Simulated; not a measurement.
BSiH5O2: geometry relaxation

BSiH5O2, SMILES OB(O)[SiH3], set up with RKS BHLYP/def2-SVP.

It belongs to a series of runs on one base structure; here: end point A relaxed.

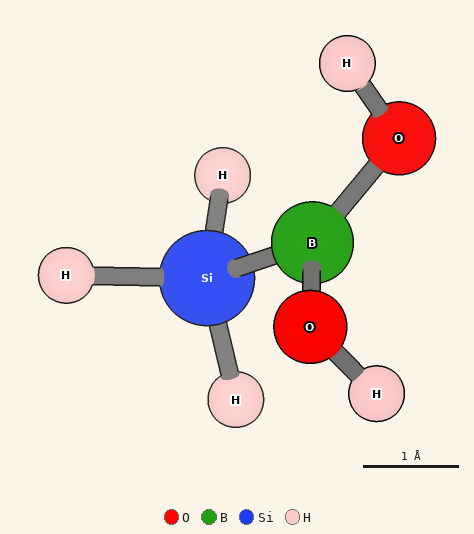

*The structure as given in the input (ball-and-stick view, seen at a tilt).*

Bond lengths as drawn: B–O 1.43 Å, B–Si 1.89 Å, H–O 1.01 to 1.05 Å and H–Si 1.44 to 1.54 Å.

### What the run reported

| quantity | value |
| --- | --- |
| outcome | refused by the program |
| hardware | 1 CPU thread, shared host |

### What went wrong

The program refused the input: “YAML parse error: error: line 16 column 7: hamiltonian.xc: unknown variant `bhlyp`, expected one of `lda`, `lda-pw`, `pw92`, `pbe`, `pbesol`, `rpbe`, `revpbe`, `blyp`, `pbe0`, `revpbe0`, `b3lyp`, `b3lyp5`, `hse06`, `wpbeh`, `hiss`, `lc_wpbe`, `cam_b3lyp`, `hf`, `r2scan`, `r2scanh`, `r2scan0`, `r2scan50` --> …”

### The input
```yaml
crystal:
  periodic: [false, false, false]
  atoms:
    - { symbol: O, position_ang: [0.1861, 0.9249, -1.6023] }
    - { symbol: B, position_ang: [0.3584, 0.4962, -0.2511] }
    - { symbol: O, position_ang: [1.3563, 1.1252, 0.5649] }
    - { symbol: Si, position_ang: [-0.6305, -0.9472, 0.4575] }
    - { symbol: H, position_ang: [-0.5428, 1.6748, -1.5419] }
    - { symbol: H, position_ang: [2.2103, 0.617, 0.3948] }
    - { symbol: H, position_ang: [-1.6331, -1.4077, -0.5574] }
    - { symbol: H, position_ang: [0.2178, -2.0546, 0.8289] }
    - { symbol: H, position_ang: [-1.4339, -0.475, 1.6895] }
basis:
  gaussian: { orbitals: def2-SVP }
hamiltonian:
  xc: bhlyp
relax:
  f_tol: 0.015
  max_steps: 40
```

Run as:
```bash
dft run input.yaml --threads 1 --pin off --max-ram 2048MiB --backend cpu --events-out ev --progress --plain --runs-dir out
```

### Log
```
Error: YAML parse error: error: line 16 column 7: hamiltonian.xc: unknown variant `bhlyp`, expected one of `lda`, `lda-pw`, `pw92`, `pbe`, `pbesol`, `rpbe`, `revpbe`, `blyp`, `pbe0`, `revpbe0`, `b3lyp`, `b3lyp5`, `hse06`, `wpbeh`, `hiss`, `lc_wpbe`, `cam_b3lyp`, `hf`, `r2scan`, `r2scanh`, `r2scan0`, `r2scan50`
  --> <input>:16:7
   |
14 |   gaussian: { orbitals: def2-SVP }
15 | hamiltonian:
16 |   xc: bhlyp
   |       ^ hamiltonian.xc: unknown variant `bhlyp`, expected one of `lda`, `lda-pw`, `pw92`, `pbe`, `pbesol`, `rpbe`, `revpbe`, `blyp`, `pbe0`, `revpbe0`, `b3lyp`, `b3lyp5`, `hse06`, `wpbeh`, `hiss`, `lc_wpbe`, `cam_b3lyp`, `hf`, `r2scan`, `r2scanh`, `r2scan0`, `r2scan50`
17 | relax:
18 |   f_tol: 0.015
   |
```

Timing: the BHLYP/def2-SVP relaxation behind this (9 atoms in its input) lasted 0.06 s of wall time on one thread (processor not recorded). The program was a development build.
